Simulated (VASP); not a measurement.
# ZnSe (F-43m): a series in uniaxial stress along [111], part 2 of 2

How do the elastic response and the band edges of ZnSe follow uniaxial stress along [111]?

VASP 6.6.1, plane waves and PAW; the level of theory is named at each step.

So far. Step 5 (Band edges, r2SCAN with spin-orbit coupling): The run ends at a pressure of 3.13 GPa, with forces up to 0.0037 eV/Å.

## Step 6: The whole series

Runs beyond LDA use the data sets made with LDA; this shifts their levels slightly, and their total energies have another zero (at TB-mBJ, which has no energy functional, they mean nothing).

The other members went through these steps as far as the tables show, with the same cutoff and, step by step, the same mesh; 41 runs are not shown. The session took 3.7 core hours (wall time by ranks) on a shared machine.

| strain along the axis (%) | strain across the axis (%) | stress along the axis, tension positive (GPa) | energy above the unstrained row (meV/atom) | gap on the mesh, LDA (eV) |
| --- | --- | --- | --- | --- |
| -2.000 | 0.524 | -2.137 | 3.020 | 1.204 |
| -1.500 | 0.389 | -1.607 | 1.719 | 1.223 |
| -1.000 | 0.259 | -1.055 | 0.791 | 1.239 |
| -0.500 | 0.131 | -0.520 | 0.209 | 1.256 |
| 0 | 0.000 | -0.004 | 0.000 | 1.274 |
| 0.500 | -0.120 | 0.536 | 0.144 | 1.249 |
| 1.000 | -0.244 | 1.055 | 0.658 | 1.223 |
| 1.500 | -0.366 | 1.603 | 1.515 | 1.197 |
| 2.000 | -0.481 | 2.138 | 2.738 | 1.168 |

Slopes at zero strain, from cubics through all rows: strain ratio -0.251, stress over strain 106 GPa.

Band edges at TB-mBJ with spin-orbit coupling, counted from the valence-band top at Γ, spin-orbit pairs averaged, with one row partly withheld:

| strain along the axis (%) | gap (eV) | conduction band at Γ (eV) | Δ or X valley along z (eV) | Δ or X valley along x (eV) | L valley along [111] (eV) | L valley along [-111] (eV) | second valence level below the top (eV) | third valence level below the top (eV) |
| --- | --- | --- | --- | --- | --- | --- | --- | --- |
| -2.000 | 2.805 | 2.806 | 3.588 | 3.588 | 3.477 | 3.725 | 0.115 | 0.432 |
| -1.500 | 2.820 | 2.821 | 3.626 | 3.626 | 3.539 | 3.725 | 0.085 | 0.410 |
| -1.000 | 2.833 | 2.833 | 3.661 | 3.661 | 3.599 | 3.724 | 0.056 | 0.390 |
| -0.500 | 2.841 | 2.841 | 3.689 | 3.689 | 3.658 | 3.721 | 0.028 | 0.372 |
| 0 | 2.847 | 2.847 | 3.712 | 3.712 | 3.717 | 3.717 | 0.000 | 0.357 |
| 0.500 | 2.824 | 2.824 | 3.706 | 3.706 | 3.746 | 3.685 | 0.025 | 0.371 |
| 1.000 | 2.799 | 2.799 | 3.693 | 3.693 | ? | 3.653 | 0.050 | 0.387 |
| 1.500 | 2.772 | 2.772 | 3.679 | 3.679 | 3.803 | 3.621 | 0.071 | 0.405 |
| 2.000 | 2.742 | 2.742 | 3.660 | 3.660 | 3.830 | 3.589 | 0.091 | 0.426 |

Conduction masses, in electron masses:

| strain along the axis (%) | conduction mass at Γ, along the axis | conduction mass at Γ, across it |
| --- | --- | --- |
| -2.000 | 0.203 | 0.182 |
| -1.500 | 0.201 | 0.186 |
| -1.000 | 0.196 | 0.186 |
| -0.500 | 0.193 | 0.187 |
| 0 | 0.189 | 0.189 |
| 0.500 | 0.186 | 0.191 |
| 1.000 | 0.182 | 0.192 |
| 1.500 | 0.179 | 0.195 |
| 2.000 | 0.174 | 0.197 |

Band edges at r2SCAN with spin-orbit coupling, counted from the valence-band top at Γ, spin-orbit pairs averaged:

| strain along the axis (%) | gap (eV) | conduction band at Γ (eV) | Δ or X valley along z (eV) | Δ or X valley along x (eV) | L valley along [111] (eV) | L valley along [-111] (eV) | second valence level below the top (eV) | third valence level below the top (eV) |
| --- | --- | --- | --- | --- | --- | --- | --- | --- |
| -2.000 | 1.925 | 1.925 | 2.982 | 2.982 | 2.763 | 3.050 | 0.119 | 0.459 |
| -1.500 | 1.938 | 1.938 | 3.020 | 3.020 | 2.831 | 3.046 | 0.088 | 0.436 |
| -1.000 | 1.947 | 1.947 | 3.053 | 3.053 | 2.896 | 3.040 | 0.059 | 0.415 |
| -0.500 | 1.954 | 1.954 | 3.081 | 3.081 | 2.961 | 3.034 | 0.029 | 0.397 |
| 0 | 1.959 | 1.959 | 3.104 | 3.104 | 3.026 | 3.026 | 0.000 | 0.381 |
| 0.500 | 1.933 | 1.933 | 3.095 | 3.095 | 3.060 | 2.990 | 0.027 | 0.396 |
| 1.000 | 1.905 | 1.905 | 3.080 | 3.080 | 3.095 | 2.953 | 0.052 | 0.413 |
| 1.500 | 1.877 | 1.877 | 3.063 | 3.063 | 3.127 | 2.918 | 0.074 | 0.432 |
| 2.000 | 1.845 | 1.845 | 3.042 | 3.042 | 3.160 | 2.881 | 0.095 | 0.453 |

Conduction masses, in electron masses:

| strain along the axis (%) | conduction mass at Γ, along the axis | conduction mass at Γ, across it |
| --- | --- | --- |
| -2.000 | 0.141 | 0.128 |
| -1.500 | 0.138 | 0.128 |
| -1.000 | 0.135 | 0.129 |
| -0.500 | 0.132 | 0.129 |
| 0 | 0.130 | 0.130 |
| 0.500 | 0.128 | 0.131 |
| 1.000 | 0.125 | 0.132 |
| 1.500 | 0.122 | 0.132 |
| 2.000 | 0.120 | 0.133 |

## Step 7: Fit and prediction

The quantity to fit is the splitting of the L valleys ([111] less [-111]) at TB-mBJ with spin-orbit coupling: -0.248, -0.185, -0.124, -0.063, 0.000, 0.061, 0.182, 0.241 eV in the rows shown.

Fitting a parabola to the 8 known rows (d: strain along the axis less the strain across it, in %) gives E = − 1.51e-4 d² + 0.09778 d − 3.73e-4 in eV; the residuals are 4.3e-4 eV r.m.s.

For the withheld row, d = 1.244, the fit gives 0.1210 eV.

## Step 8: Checking the prediction

The calculation gives 0.1224 eV, so the prediction is 0.0014 eV too low, more than twice the residual of the fit.

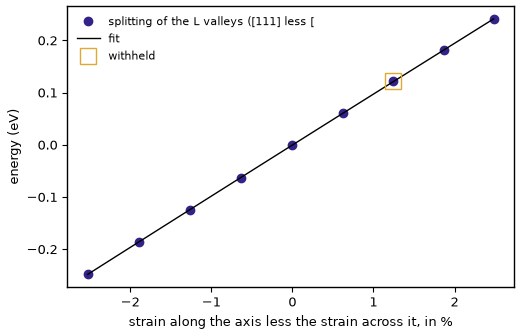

The rows, the fit and the withheld row.

The splitting is Ξu times 8/9 of d, with d as a fraction, so the linear term gives Ξu = 11.0 eV.

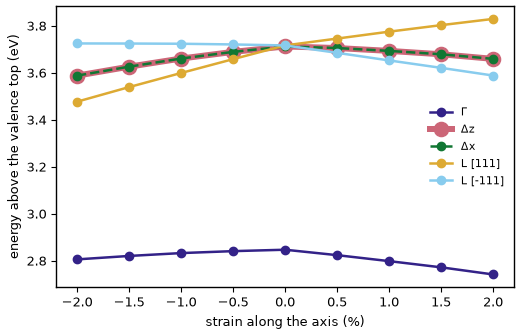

Conduction valleys at TB-mBJ with spin-orbit coupling.

## Step 9: Outcome

```
Poisson ratio                                               : 0.251
Young's modulus along the axis                              : 106 GPa
gap of the unstrained cell, TB-mBJ with spin-orbit coupling : 2.85 eV
gap of the unstrained cell, r2SCAN with spin-orbit coupling : 1.96 eV
shear deformation potential Ξu of the L valleys             : 11.0 eV
error of the predicted row                                  : -1.4 meV
```

**Reading.** As a check, the curvature of the energy gives 107 GPa for the same modulus (energy per volume = E/2 × strain²), 1 % from the slope of the stress. At TB-mBJ with spin-orbit coupling the lowest conduction valley is Γ throughout, and the gap runs between 2.74 and 2.85 eV. At r2SCAN with spin-orbit coupling the lowest conduction valley is Γ throughout, and the gap runs between 1.85 and 1.96 eV. Hole masses are left out throughout, since the top bands are degenerate or cross in many series; of conduction masses, those of the Γ, L and (for Si and Ge under (001) strain) Δ valleys are kept where they change by under an eighth between rows. TB-mBJ is a potential fitted for gaps; it has no energy functional, so its total energies and forces mean nothing, and its bands tend to come out too narrow. r2SCAN opens gaps somewhat over GGA but leaves them below measured values as a rule. Δ or X levels are the lowest on their line, refined by a parabola unless they lie at X; the gap is read from all points sampled and can differ from the lowest valley by some meV, or by tens of meV where strain moves the valence top off Γ. Temperature, zero-point motion and excitons are left out.

Measured cost of this study's runs, whether or not they are used above (VASP, ZnSe, 2 atoms, cutoff 450 eV), on shared hosts:

| run | level | k-mesh | hardware | runs | wall time |
| --- | --- | --- | --- | --- | --- |
| cell relaxation | LDA | 9×9×9 | 12 MPI ranks of Intel Xeon 6975P-C (Granite Rapids) | 2 | 3.6 to 6.8 s each |
| relaxation of atoms | LDA | 9×9×9 | 3 MPI ranks of Intel Xeon 6975P-C (Granite Rapids) | 24 | 4.6 to 22 s each |
| SCF and bands | TB-mBJ, spin-orbit | 7×7×7 | 3 MPI ranks of Intel Xeon 6975P-C (Granite Rapids) | 9 | 71 s to 4.2 min each |
| SCF and bands | r2SCAN, spin-orbit | 7×7×7 | 3 MPI ranks of Intel Xeon 6975P-C (Granite Rapids) | 9 | 2.2 to 4.9 min each |

[Lines on the potential files, build, host, timing and source positions are cut from VASP's logs without a mark.]

[Logs are printed without paths, hosts, clocks, repeated set-up lines and the standing remarks that a program may print on its own settings, such as how far it seeks lower states.]

[Hosts, paths, dates, database ids (printed as entryN), source tags and the programs' standing remarks are cut or masked in the printed files.]

[In band tables of VASP the shares of atoms and orbitals are scaled to a sum of 1 inside the atoms' spheres.]
